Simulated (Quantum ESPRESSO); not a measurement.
# The (110) face of zinc-blende GaP (10-atom slab): surface electronic structure, part 2 of 5

Wanted: the bands by layer, the work function or ionisation potential, and valence spectra of the (110) face of zinc-blende GaP (10-atom slab).

Quantum ESPRESSO 7.5; DFT, PBEsol, plane waves, ultrasoft GBRV pseudopotentials, scalar-relativistic.

So far: Starting point; Relaxation.

**3. Self-consistent run**

The self-consistent run comes first.

The input, scf.in:

```
&control
  calculation = 'scf'
  prefix = 'pes'
  outdir = './tmp'
  pseudo_dir = './pp'
  tprnfor = .true.
/
&system
  ibrav = 0
  nat = 10
  ntyp = 2
  ecutwfc = 40.0
  ecutrho = 200.0
  occupations = 'smearing'
  nbnd = 74
  smearing = 'fd'
  degauss = 0.00147
/
&electrons
  conv_thr = 6e-08
  mixing_beta = 0.3
  electron_maxstep = 120
  mixing_mode = 'local-TF'
/
ATOMIC_SPECIES
P 30.9738 p_pbesol_v1.5.uspp.F.UPF
Ga 69.7230 ga_pbesol_v1.4.uspp.F.UPF
CELL_PARAMETERS angstrom
 3.854438940 0.000000000 0.000000000
 0.000000000 5.451001510 0.000000000
 0.000000000 0.000000000 22.008877200
ATOMIC_POSITIONS crystal
P 0.500000000 0.271896750 0.682855520
Ga 0.000000000 0.065051740 0.654334170
Ga 0.500000000 0.491415070 0.589877930
P 0.000000000 0.740756080 0.586527230
Ga 0.000000000 0.000000000 0.500000000
P 0.500000000 0.250000000 0.500000000
Ga 0.500000000 0.491415070 0.410122070
P 0.000000000 0.740756080 0.413472770
Ga 0.000000000 0.065051740 0.345665830
P 0.500000000 0.271896750 0.317144480
K_POINTS automatic
8 6 1 0 0 0
```

Started as:

```sh
$ OMP_NUM_THREADS=1 mpirun -n 4 pw.x -nk 4 -in scf.in > scf.out
```

What it wrote:

```text
[banner, memory and clock lines left out]
Program PWSCF v.7.5 starts

          URL

     Message from routine setup:
     using ibrav=0 with symmetry is DISCOURAGED, use correct ibrav instead

     G-vector sticks info

     bravais-lattice index     =            0
     lattice parameter (alat)  =       7.2838  a.u.
     unit-cell volume          =    3120.5559 (a.u.)^3
     number of atoms/cell      =           10
     number of atomic types    =            2
     number of electrons       =       120.00
     number of Kohn-Sham states=           74
     kinetic-energy cutoff     =      40.0000  Ry
     charge density cutoff     =     200.0000  Ry
     scf convergence threshold =      6.0E-08
     mixing beta               =       0.3000
     number of iterations used =            8  local-TF  mixing
     Exchange-correlation= SLA  PW   PSX  PSC
                           (   1   4  10   8   0   0   0)

     celldm(1)=   7.283834  celldm(2)=   0.000000  celldm(3)=   0.000000
     celldm(4)=   0.000000  celldm(5)=   0.000000  celldm(6)=   0.000000

     crystal axes: (cart. coord. in units of alat)
               a(1) = (   1.000000   0.000000   0.000000 )
               a(2) = (   0.000000   1.414214   0.000000 )
               a(3) = (   0.000000   0.000000   5.710008 )

     reciprocal axes: (cart. coord. in units 2 pi/alat)
               b(1) = (  1.000000  0.000000  0.000000 )
               b(2) = (  0.000000  0.707107  0.000000 )
               b(3) = (  0.000000  0.000000  0.175131 )

     PseudoPot. # 1 for P  read from file:
     ./pp/p_pbesol_v1.5.uspp.F.UPF
     Pseudo is Ultrasoft + core correction, Zval =  5.0
     Generated by new atomic code, or converted to UPF format
     Using radial grid of  903 points,  6 beta functions with:
                l(1) =   0
                l(2) =   0
                l(3) =   1
                l(4) =   1
                l(5) =   2
                l(6) =   2
     Q(r) pseudized with  8 coefficients,  rinner =    1.300   1.300   1.300
                                                       1.300   1.300

     PseudoPot. # 2 for Ga read from file:
     ./pp/ga_pbesol_v1.4.uspp.F.UPF
     Pseudo is Ultrasoft + core correction, Zval = 19.0
     Generated by new atomic code, or converted to UPF format
     Using radial grid of  871 points,  6 beta functions with:
                l(1) =   0
                l(2) =   0
                l(3) =   1
                l(4) =   1
                l(5) =   2
                l(6) =   2
     Q(r) pseudized with  8 coefficients,  rinner =    1.250   1.250   1.250
                                                       1.250   1.250

     atomic species   valence    mass     pseudopotential
     P                 5.00    30.97380     P ( 1.00)
     Ga               19.00    69.72300     Ga( 1.00)

      4 Sym. Ops. (no inversion) found

   Cartesian axes

     site n.     atom                  positions (alat units)
         1        P      tau(   1) = (   0.5000000   0.3845202   3.8991105  )
         2        Ga     tau(   2) = (   0.0000000   0.0919971   3.7362533  )
         3        Ga     tau(   3) = (   0.5000000   0.6949661   3.3682077  )
         4        P      tau(   4) = (   0.0000000   1.0475876   3.3490752  )
         5        Ga     tau(   5) = (   0.0000000   0.0000000   2.8550040  )
         6        P      tau(   6) = (   0.5000000   0.3535535   2.8550040  )
         7        Ga     tau(   7) = (   0.5000000   0.6949661   2.3418003  )
         8        P      tau(   8) = (   0.0000000   1.0475876   2.3609328  )
         9        Ga     tau(   9) = (   0.0000000   0.0919971   1.9737547  )
        10        P      tau(  10) = (   0.5000000   0.3845202   1.8108975  )

     number of k points=    20  Fermi-Dirac smearing, width (Ry)=  0.0015
                       cart. coord. in units 2pi/alat
        k(    1) = (   0.0000000   0.0000000   0.0000000), wk =   0.0416667
        k(    2) = (   0.0000000   0.1178511   0.0000000), wk =   0.0833333
        k(    3) = (   0.0000000   0.2357022   0.0000000), wk =   0.0833333
        k(    4) = (   0.0000000  -0.3535533   0.0000000), wk =   0.0416667
        k(    5) = (   0.1250000   0.0000000   0.0000000), wk =   0.0833333
        k(    6) = (   0.1250000   0.1178511   0.0000000), wk =   0.1666667
        k(    7) = (   0.1250000   0.2357022   0.0000000), wk =   0.1666667
        k(    8) = (   0.1250000  -0.3535533   0.0000000), wk =   0.0833333
        k(    9) = (   0.2500000   0.0000000   0.0000000), wk =   0.0833333
        k(   10) = (   0.2500000   0.1178511   0.0000000), wk =   0.1666667
        k(   11) = (   0.2500000   0.2357022   0.0000000), wk =   0.1666667
        k(   12) = (   0.2500000  -0.3535533   0.0000000), wk =   0.0833333
        k(   13) = (   0.3750000   0.0000000   0.0000000), wk =   0.0833333
        k(   14) = (   0.3750000   0.1178511   0.0000000), wk =   0.1666667
        k(   15) = (   0.3750000   0.2357022   0.0000000), wk =   0.1666667
        k(   16) = (   0.3750000  -0.3535533   0.0000000), wk =   0.0833333
        k(   17) = (  -0.5000000   0.0000000   0.0000000), wk =   0.0416667
        k(   18) = (  -0.5000000   0.1178511   0.0000000), wk =   0.0833333
        k(   19) = (  -0.5000000   0.2357022   0.0000000), wk =   0.0833333
        k(   20) = (  -0.5000000  -0.3535533   0.0000000), wk =   0.0416667

     Dense  grid:   149253 G-vectors     FFT dimensions: (  36,  48, 192)

     Smooth grid:   106703 G-vectors     FFT dimensions: (  30,  45, 180)

     Initial potential from superposition of free atoms

     starting charge     114.9992, renormalised to     120.0000

     negative rho (up, down):  3.876E-03 0.000E+00
     Starting wfcs are   80 randomized atomic wfcs

     per-process dynamical memory:   195.4 Mb

     Self-consistent Calculation

     iteration #  1     ecut=    40.00 Ry     beta= 0.30
     Davidson diagonalization with overlap
     ethr =  1.00E-02,  avg # of iterations =  4.8

     negative rho (up, down):  1.086E-02 0.000E+00

     total energy              =   -2152.42459508 Ry
     estimated scf accuracy    <      35.55798802 Ry

     iteration #  2     ecut=    40.00 Ry     beta= 0.30
     Davidson diagonalization with overlap
     ethr =  1.00E-02,  avg # of iterations =  2.0

     negative rho (up, down):  2.769E-02 0.000E+00

     total energy              =   -2151.96251740 Ry
     estimated scf accuracy    <       7.50427637 Ry

     iteration #  3     ecut=    40.00 Ry     beta= 0.30
     Davidson diagonalization with overlap
     ethr =  6.25E-03,  avg # of iterations =  2.0

[...]
Davidson diagonalization with overlap
     ethr =  2.37E-06,  avg # of iterations = 13.1

     negative rho (up, down):  6.388E-03 0.000E+00

     total energy              =   -2152.47555052 Ry
     estimated scf accuracy    <       0.00065145 Ry

     iteration # 11     ecut=    40.00 Ry     beta= 0.30
     Davidson diagonalization with overlap
     c_bands:  1 eigenvalues not converged
     ethr =  5.43E-07,  avg # of iterations =  8.6

     negative rho (up, down):  2.928E-03 0.000E+00

     total energy              =   -2152.47565824 Ry
     estimated scf accuracy    <       0.00008459 Ry

     iteration # 12     ecut=    40.00 Ry     beta= 0.30
     Davidson diagonalization with overlap
     ethr =  7.05E-08,  avg # of iterations =  7.3

     negative rho (up, down):  1.465E-03 0.000E+00

     total energy              =   -2152.47564995 Ry
     estimated scf accuracy    <       0.00007029 Ry

     iteration # 13     ecut=    40.00 Ry     beta= 0.30
     Davidson diagonalization with overlap
     ethr =  5.86E-08,  avg # of iterations =  8.4

     negative rho (up, down):  1.167E-03 0.000E+00

     total energy              =   -2152.47563054 Ry
     estimated scf accuracy    <       0.00003127 Ry

     iteration # 14     ecut=    40.00 Ry     beta= 0.30
     Davidson diagonalization with overlap
     ethr =  2.61E-08,  avg # of iterations =  3.5

     negative rho (up, down):  7.065E-04 0.000E+00

     total energy              =   -2152.47563605 Ry
     estimated scf accuracy    <       0.00000232 Ry

     iteration # 15     ecut=    40.00 Ry     beta= 0.30
     Davidson diagonalization with overlap
     ethr =  1.93E-09,  avg # of iterations =  5.2

     negative rho (up, down):  6.785E-04 0.000E+00

     total energy              =   -2152.47563556 Ry
     estimated scf accuracy    <       0.00000101 Ry

     iteration # 16     ecut=    40.00 Ry     beta= 0.30
     Davidson diagonalization with overlap
     ethr =  8.42E-10,  avg # of iterations =  2.0

     negative rho (up, down):  6.546E-04 0.000E+00

     total energy              =   -2152.47563575 Ry
     estimated scf accuracy    <       0.00000021 Ry

     iteration # 17     ecut=    40.00 Ry     beta= 0.30
     Davidson diagonalization with overlap
     ethr =  1.78E-10,  avg # of iterations =  3.4

     negative rho (up, down):  6.371E-04 0.000E+00

     End of self-consistent calculation

          k = 0.0000 0.0000 0.0000 ( 13341 PWs)   bands (ev):

   -93.7530 -93.7530 -93.6095 -93.6094 -93.5810 -93.5810 -93.5539 -93.5412
   -93.5381 -93.4583 -93.4581 -93.4480 -93.4480 -93.4360 -93.4358 -14.3454
   -14.3411 -14.3038 -14.2827 -14.2289 -14.2280 -14.2146 -14.2138 -14.2133
   -14.1889 -14.1876 -14.1838 -14.1514 -14.1203 -14.1031 -14.0982 -14.0857
   -14.0622 -14.0592 -14.0558 -14.0465 -14.0013 -13.9923 -13.9899 -13.9841
   -11.9323 -11.1279  -9.9817  -9.2505  -9.1028  -6.3075  -5.5726  -4.3399
    -3.6761  -2.8561  -2.4877  -2.1958  -1.9124  -1.6111  -1.5456  -0.7348
    -0.1909  -0.0822  -0.0368   0.2755   1.9139   2.1262   2.4101   2.8554
     3.1783   3.3322   4.0982   4.1926   4.4627   4.6429   4.9413   5.2099
     5.3721   5.9955

          k = 0.0000 0.1179 0.0000 ( 13359 PWs)   bands (ev):

   -93.7530 -93.7530 -93.6095 -93.6095 -93.5810 -93.5810 -93.5539 -93.5412
   -93.5381 -93.4583 -93.4582 -93.4480 -93.4480 -93.4360 -93.4358 -14.3487
   -14.3442 -14.3014 -14.2820 -14.2269 -14.2260 -14.2133 -14.2130 -14.2129
   -14.1894 -14.1881 -14.1828 -14.1511 -14.1259 -14.1044 -14.0977 -14.0875
   -14.0614 -14.0582 -14.0581 -14.0478 -14.0011 -13.9912 -13.9891 -13.9839
   -11.8144 -11.0297  -9.9560  -9.4770  -9.4067  -5.9079  -5.6839  -4.6392
    -3.4321  -2.7003  -2.6391  -2.0827  -1.6835  -1.5223  -1.3693  -0.7206
[...]
5.3517   5.4969

          k = 0.0000 0.2357 0.0000 ( 13363 PWs)   bands (ev):

[...]
5.5961   5.6917

          k = 0.0000-0.3536 0.0000 ( 13352 PWs)   bands (ev):

[...]
5.6437   5.6844

          k = 0.1250 0.0000 0.0000 ( 13365 PWs)   bands (ev):

[...]
5.5006   5.5521

          k = 0.1250 0.1179 0.0000 ( 13347 PWs)   bands (ev):

[...]
5.6155   5.6192

          k = 0.1250 0.2357 0.0000 ( 13337 PWs)   bands (ev):

[...]
5.6572   5.7657

          k = 0.1250-0.3536 0.0000 ( 13340 PWs)   bands (ev):

[...]
5.4439   5.7402

          k = 0.2500 0.0000 0.0000 ( 13337 PWs)   bands (ev):

[...]
6.0353   6.0365

          k = 0.2500 0.1179 0.0000 ( 13346 PWs)   bands (ev):

[...]
6.0459   6.0531

          k = 0.2500 0.2357 0.0000 ( 13324 PWs)   bands (ev):

[...]
6.0844   6.3081

          k = 0.2500-0.3536 0.0000 ( 13304 PWs)   bands (ev):

[...]
6.1311   6.1851

          k = 0.3750 0.0000 0.0000 ( 13342 PWs)   bands (ev):

[...]
6.5170   6.5796

          k = 0.3750 0.1179 0.0000 ( 13313 PWs)   bands (ev):

[...]
6.3876   6.6569

          k = 0.3750 0.2357 0.0000 ( 13295 PWs)   bands (ev):

[...]
6.1117   6.6229

          k = 0.3750-0.3536 0.0000 ( 13294 PWs)   bands (ev):

[...]
5.7429   6.5967

          k =-0.5000 0.0000 0.0000 ( 13322 PWs)   bands (ev):

[...]
6.4791   6.9075

          k =-0.5000 0.1179 0.0000 ( 13312 PWs)   bands (ev):

[...]
6.9015   7.0852

          k =-0.5000 0.2357 0.0000 ( 13326 PWs)   bands (ev):

[...]
6.8726   6.8847

          k =-0.5000-0.3536 0.0000 ( 13316 PWs)   bands (ev):

[...]
-93.5380 -93.4581 -93.4581 -93.4480 -93.4480 -93.4359 -93.4358 -14.3321
   -14.3268 -14.2847 -14.2845 -14.2582 -14.2441 -14.2413 -14.2194 -14.2109
   -14.2096 -14.2057 -14.1514 -14.1279 -14.1149 -14.1064 -14.1038 -14.0733
   -14.0716 -14.0491 -14.0475 -14.0350 -14.0088 -13.9990 -13.9855 -13.9812
    -9.9480  -9.7570  -9.4335  -9.0066  -8.7352  -6.5528  -6.1514  -6.0492
    -5.8919  -5.8132  -3.0634  -3.0210  -2.7517  -2.4042  -1.7472  -1.5510
    -1.4572  -1.1377  -0.4374  -0.2449   1.6562   2.7920   3.0388   3.4540
     3.8530   4.3618   4.5263   4.6235   5.0757   5.1301   5.4983   5.8724
     5.9529   6.1941

     the Fermi energy is     0.7601 ev

!    total energy              =   -2152.47563575 Ry
     estimated scf accuracy    <       0.00000006 Ry
     smearing contrib. (-TS)   =      -0.00000000 Ry
     internal energy E=F+TS    =   -2152.47563575 Ry

     The total energy is F=E-TS. E is the sum of the following terms:
     one-electron contribution =   -7875.57048994 Ry
     hartree contribution      =    3946.77584233 Ry
     xc contribution           =    -269.23859107 Ry
     ewald contribution        =    2045.55760293 Ry

     convergence has been achieved in  17 iterations

     negative rho (up, down):  6.371E-04 0.000E+00

     Forces acting on atoms (cartesian axes, Ry/au):

     atom    1 type  1   force =     0.00000000    0.00075553    0.00095070
     atom    2 type  2   force =     0.00000000    0.00110834    0.00153727
     atom    3 type  2   force =     0.00000000    0.00012035    0.00121807
     atom    4 type  1   force =     0.00000000   -0.00000174   -0.00006574
     atom    5 type  2   force =     0.00000000   -0.00554645    0.00000000
     atom    6 type  1   force =     0.00000000    0.00158148    0.00000000
     atom    7 type  2   force =    -0.00000000    0.00012035   -0.00121807
     atom    8 type  1   force =     0.00000000   -0.00000174    0.00006574
     atom    9 type  2   force =     0.00000000    0.00110834   -0.00153727
     atom   10 type  1   force =     0.00000000    0.00075553   -0.00095070

     Total force =     0.006812     Total SCF correction =     0.000408

     XML data file, charge density, pseudopotentials, collected wavefunctions

                                        0.00s GPU  (     536 calls)
```

The job ended after 3.3 min (4 MPI ranks of Arm Neoverse V2, shared host; 13 min of CPU time).

Numbers from this step:

```yaml
free_energy: -29285.9230 eV
fermi_energy: 0.7601 eV
gap_on_the_k_mesh: 0.8952 eV
```

**4. Planar potential and vacuum level**

pp.x writes the bare plus Hartree potential and average.x takes its planar mean, whose flat part in the vacuum is the vacuum level.

The input, pp.in:

```
&inputpp
  prefix = 'pes'
  outdir = './tmp'
  filplot = 'v.dat'
  plot_num = 11
/
```

The input, average.in:

```
1
v.dat
1.0
400
3
3.779
```

Started as:

```sh
$ OMP_NUM_THREADS=1 pp.x -in pp.in > pp.out
$ OMP_NUM_THREADS=1 average.x < average.in > average.out
```

What it wrote:

```text
[banner, memory and clock lines left out]
Program POST-PROC v.7.5 starts

          URL

     ./tmp/pes.save/

     IMPORTANT: XC functional enforced from input :
     Exchange-correlation= PBESOL
                           (   1   4  10   8   0   0   0)
     Any further DFT definition will be discarded
     Please, verify this is what you really want

     G-vector sticks info

     negative rho (up, down):  6.371E-04 0.000E+00

     Calling punch_plot, plot_num =  11
     Writing data to file  v.dat
     Message from routine chdens:
     namelist plot not found or invalid, exiting
```

Run time: 2.5 s. Hardware: 1 MPI rank.

Numbers from this step:

```
ionisation potential, upper face                                    : 5.381 eV
upper vacuum level less the lowest empty level (Kohn–Sham affinity) : 4.486 eV
ionisation potential, lower face                                    : 5.381 eV
```

The planar mean, electrostatic potential oscillates, so the rows of the table below give means over windows of 1.82 Å about each position, cut where the curve ends. Its maxima inside the range that stand out by 2 % of the span (Å: eV): 8.2: -2.16, 10.0: 0.263, 12.0: 0.263, 13.8: -2.16. Its minima: 7.2: -6.78, 9.1: -9.71, 11.0: -9.40, 12.9: -9.71, 14.8: -6.78.

From the valence-band maximum. Table of planar mean, electrostatic potential by z; means over each step:

```csv
z (Å),"planar mean, electrostatic potential (eV)"
0.91,5.38
2.73,5.38
4.55,5.32
6.37,0.0783
8.19,-5.13
10.01,-4.17
11.83,-4.17
13.65,-5.39
15.47,-0.975
17.29,5.28
19.11,5.38
20.93,5.38
```

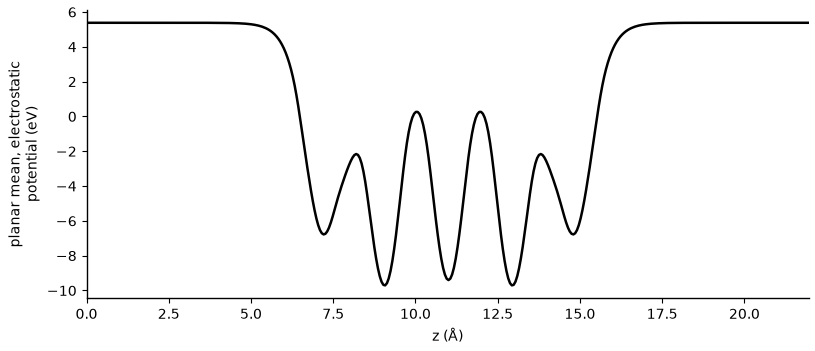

Planar mean, electrostatic potential against z.

(Part 2 of 5 ends here.)

[Logs are printed without paths, hosts, clocks, repeated set-up lines and the standing remarks that a program may print on its own settings, such as how far it seeks lower states.]

[Hosts, paths, dates, database ids (printed as entryN), source tags and the programs' standing remarks are cut or masked in the printed files.]

[Maps of the electrostatic potential energy from the unnamed code leave out the sawtooth potential of an applied field or a dipole correction, so their vacuum need not be flat; work functions include it.]
